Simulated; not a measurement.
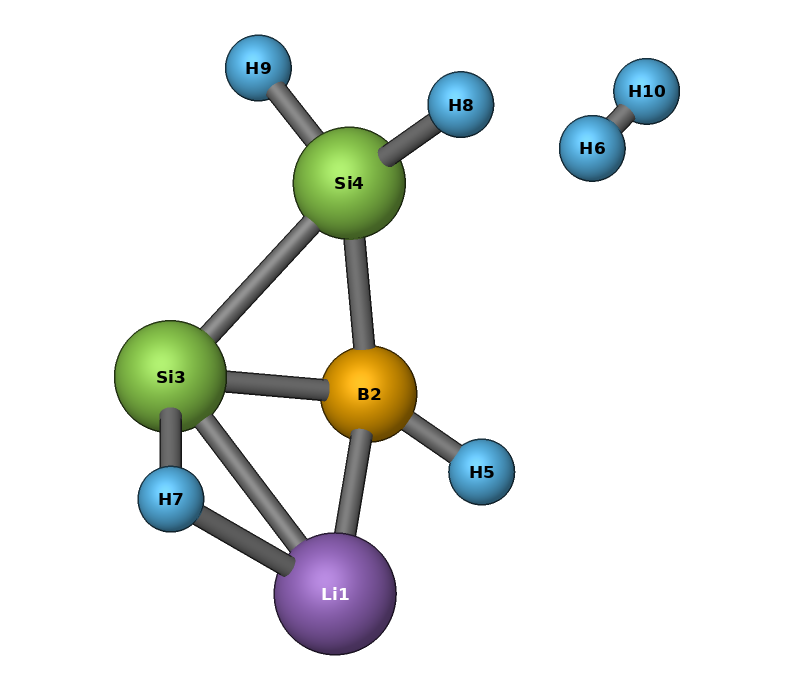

The questions are on Mulliken charges. The computed structure is the end point of a PBE-D4/def2-SVP optimisation. No frequency run is at hand to confirm it as a minimum. Properties computed with RKS PBE-D4/def2-SVP.

Give the Mulliken charges atom by atom.

```json
{"atom": "Li1", "value (e)": "0.60"}
{"atom": "B2", "value (e)": "−0.34"}
{"atom": "Si3", "value (e)": "−0.15"}
{"atom": "Si4", "value (e)": "0.09"}
{"atom": "H5", "value (e)": "−0.04"}
{"atom": "H6", "value (e)": "0.03"}
{"atom": "H7", "value (e)": "−0.12"}
{"atom": "H8", "value (e)": "−0.05"}
{"atom": "H9", "value (e)": "−0.01"}
{"atom": "H10", "value (e)": "−0.03"}
```

Mulliken values depend strongly on the basis set and can even reverse the polarity of a bond.

Run time: the run behind this (10 atoms in its input) took 41 s of wall time on 2 threads of Intel Xeon Platinum 8559C. The host was shared with other jobs. The program was a development build.
